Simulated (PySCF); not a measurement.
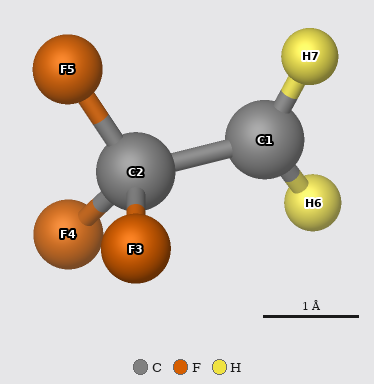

*The input geometry (ball-and-stick view, seen at a tilt; atoms are numbered from 1 in the order of the input).*

# Geometry relaxation of C2H2F3

The run: geometry relaxation of C2H2F3, multiplicity 2, SMILES [CH2]C(F)(F)F. Method and program: PBE0-D3(BJ)/def2-SVP geometry optimisation, gas phase (PySCF 2.14.0).

## Input
```
{"job": {"xc": "PBE0", "basis": "def2-SVP", "d3": "d3bj", "grid": 1, "kind": "geom"}, "charge": 0, "multiplicity": 2}
C      0.968386    -0.041542    -0.374332
C      0.769786     0.902426     0.734422
F      1.785965     1.800414     0.842022
F      0.700563     0.295871     1.930247
F     -0.345619     1.635725     0.599976
H      1.542400    -0.929786    -0.204350
H      0.582391     0.205451    -1.342499
```

The first line tells a small driver script what to run in PySCF; the rest is the geometry in Å.

Launched with:
```bash
OMP_NUM_THREADS=1 python <driver script> task.json out
```

## Output
```
step   0  E = -376.23170061  max force = 0.019235
step   1  E = -376.22963244  max force = 0.031944
step   2  E = -376.23156105  max force = 0.014709
step   3  E = -376.23237385  max force = 0.005569
step   4  E = -376.23273582  max force = 0.003869
step   5  E = -376.23285229  max force = 0.002110
step   6  E = -376.23289054  max force = 0.001867
step   7  E = -376.23290150  max force = 0.000526
step   8  E = -376.23290236  max force = 0.000092
optimisation converged
```

## Trajectory as extended XYZ (Å, eV, eV/Å), 9 frames, from step=0 to step=8
```
7
Properties=species:S:1:pos:R:3:forces:R:3 step=0 energy=-10237.78604
C     0.9684   -0.0415   -0.3743   -0.2151   0.2915   0.4629
C     0.7698    0.9024    0.7344    0.1452   0.9891   0.9057
F     1.7860    1.8004    0.8420   -0.2538  -0.4376  -0.2576
F     0.7006    0.2959    1.9303    0.0082  -0.1454  -0.3498
F    -0.3456    1.6357    0.6000    0.1257  -0.2956  -0.2016
H     1.5424   -0.9298   -0.2044    0.4089  -0.5721   0.0946
H     0.5824    0.2054   -1.3425   -0.2191   0.1701  -0.6542
7
Properties=species:S:1:pos:R:3:forces:R:3 step=1 energy=-10237.72976
C     0.4366   -0.1861   -0.0351    0.1532   0.0549   0.5358
C     0.9985    1.0159    0.6369    0.2534  -0.4901  -1.6426
F     2.0883    1.3596   -0.1060    0.0483   0.3378   0.4665
F     1.4097    0.7897    1.8692   -0.0436   0.0796   0.3749
F     0.1726    2.0510    0.6102   -0.1374   0.2565   0.3243
H     0.9721   -1.1057    0.2037   -0.2062  -0.2060  -0.1269
H    -0.0717   -0.0520   -0.9908   -0.0678  -0.0327   0.0680
7
Properties=species:S:1:pos:R:3:forces:R:3 step=2 energy=-10237.78224
C     0.4575   -0.2012   -0.0237    0.0036   0.2429  -0.0550
C     1.0118    1.0197    0.6188    0.6004  -0.2095  -0.7564
F     2.1080    1.4164   -0.0833   -0.1994   0.0112   0.2133
F     1.4119    0.8133    1.8632   -0.0257  -0.0726   0.3779
F     0.1678    2.0457    0.6069   -0.2205  -0.0062   0.0526
H     0.9168   -1.1715    0.1731   -0.0163   0.0634   0.1559
H    -0.0677   -0.0500   -0.9670   -0.1422  -0.0292   0.0118
7
Properties=species:S:1:pos:R:3:forces:R:3 step=3 energy=-10237.80436
C     0.4582   -0.1918   -0.0364    0.2642   0.0089  -0.1796
C     1.0349    1.0154    0.5959    0.1780   0.1879  -0.1059
F     2.1345    1.4491   -0.0657   -0.2864  -0.1626   0.1514
F     1.4013    0.7943    1.8573    0.0973  -0.1231   0.0862
F     0.1664    2.0262    0.6044   -0.1080   0.1222  -0.0879
H     0.9120   -1.1555    0.1979   -0.0744  -0.0338   0.0540
H    -0.1011   -0.0652   -0.9655   -0.0709   0.0004   0.0818
7
Properties=species:S:1:pos:R:3:forces:R:3 step=4 energy=-10237.81421
C     0.4808   -0.1859   -0.0485    0.0834  -0.1271  -0.1990
C     1.0445    1.0205    0.5903   -0.0351   0.0052   0.0497
F     2.1392    1.4623   -0.0548   -0.0725  -0.0020   0.0599
F     1.4031    0.7811    1.8561    0.0057   0.0610  -0.0590
F     0.1578    2.0206    0.5913    0.0720   0.0442   0.0356
H     0.8982   -1.1602    0.2072   -0.0268   0.0016   0.0466
H    -0.1176   -0.0659   -0.9536   -0.0267   0.0170   0.0662
7
Properties=species:S:1:pos:R:3:forces:R:3 step=5 energy=-10237.81738
C     0.4921   -0.1867   -0.0637    0.0677  -0.0527  -0.0234
C     1.0469    1.0205    0.5868   -0.1072   0.0330   0.0893
F     2.1398    1.4700   -0.0451    0.1085   0.0332  -0.0756
F     1.4023    0.7779    1.8536   -0.0413   0.0032  -0.0529
F     0.1619    2.0233    0.5907    0.0093  -0.0230   0.0304
H     0.8955   -1.1601    0.2160   -0.0264  -0.0133   0.0017
H    -0.1324   -0.0724   -0.9503   -0.0106   0.0196   0.0304
7
Properties=species:S:1:pos:R:3:forces:R:3 step=6 energy=-10237.81842
C     0.5006   -0.1875   -0.0689    0.0315   0.0009   0.0104
C     1.0488    1.0218    0.5855   -0.0960  -0.0354   0.0400
F     2.1430    1.4737   -0.0451    0.0620   0.0416  -0.0228
F     1.3983    0.7773    1.8524    0.0090   0.0075  -0.0232
F     0.1607    2.0215    0.5906    0.0177  -0.0144  -0.0029
H     0.8920   -1.1634    0.2184   -0.0115  -0.0055  -0.0028
H    -0.1374   -0.0709   -0.9448   -0.0126   0.0052   0.0014
7
Properties=species:S:1:pos:R:3:forces:R:3 step=7 energy=-10237.81872
C     0.5050   -0.1883   -0.0714    0.0097   0.0151   0.0073
C     1.0496    1.0216    0.5850   -0.0271  -0.0192   0.0034
F     2.1454    1.4778   -0.0432    0.0158   0.0119  -0.0060
F     1.3978    0.7778    1.8519    0.0077   0.0011  -0.0037
F     0.1601    2.0192    0.5880   -0.0003  -0.0048   0.0016
H     0.8892   -1.1661    0.2187   -0.0013  -0.0017  -0.0022
H    -0.1410   -0.0695   -0.9411   -0.0045  -0.0025  -0.0005
7
Properties=species:S:1:pos:R:3:forces:R:3 step=8 energy=-10237.81874
C     0.5061   -0.1882   -0.0720    0.0015   0.0047   0.0017
C     1.0497    1.0214    0.5848   -0.0025  -0.0033  -0.0007
F     2.1465    1.4787   -0.0423   -0.0017   0.0041  -0.0030
F     1.3976    0.7779    1.8517    0.0040  -0.0013   0.0009
F     0.1599    2.0185    0.5871   -0.0015  -0.0015   0.0030
H     0.8889   -1.1663    0.2185    0.0010  -0.0007  -0.0022
H    -0.1426   -0.0695   -0.9399   -0.0009  -0.0021   0.0005
```

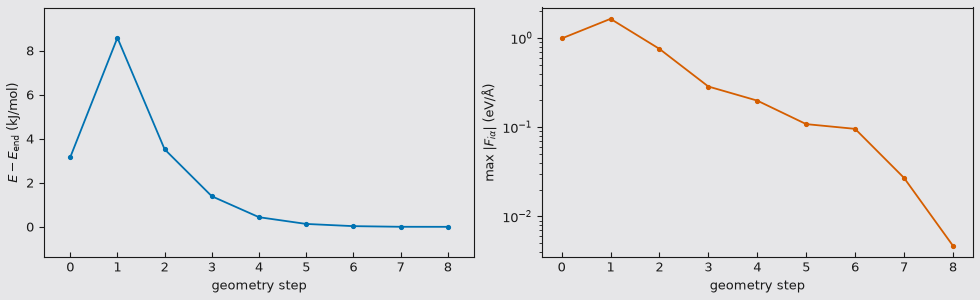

*Progress of the relaxation, step by step (steps are counted from 0).*

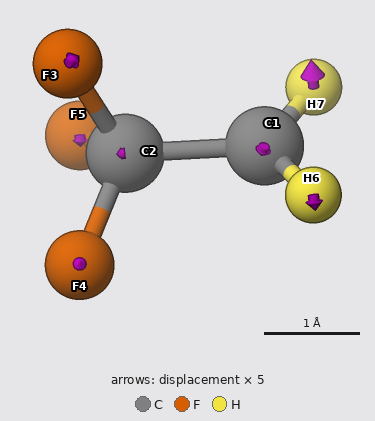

*The starting structure with the displacements as pink arrows, magnified 5 times (ball-and-stick view, seen at a tilt). The two geometries are laid on each other by the best rigid fit.*

After 8 geometry steps the energy has fallen by 3.16 kJ/mol. The largest force component goes from 0.99 to 0.0047 eV/Å. The largest move after the best rigid fit is that of H7, 0.067 Å. Largest moves by element: H 0.067 Å, F 0.037 Å, C 0.029 Å. Among the contacts that change: C1–H6 1.071 → 1.090 Å, C2–F3 1.360 → 1.344 Å, C1–C2 1.470 → 1.480 Å, C2–F4 1.343 → 1.336 Å. (Atoms are counted from 1 in the order of the input.)

## Results in brief

```tsv
quantity	value
outcome	converged
total energy	−376.232902 hartree
⟨S²⟩	0.754
dipole moment	2.08 D
point group	C1
hardware	1 CPU thread, shared host
wall time	23 s
peak memory	0.36 GiB
```

Hardware used: one thread of Arm Neoverse V2. The machine was shared with other jobs.
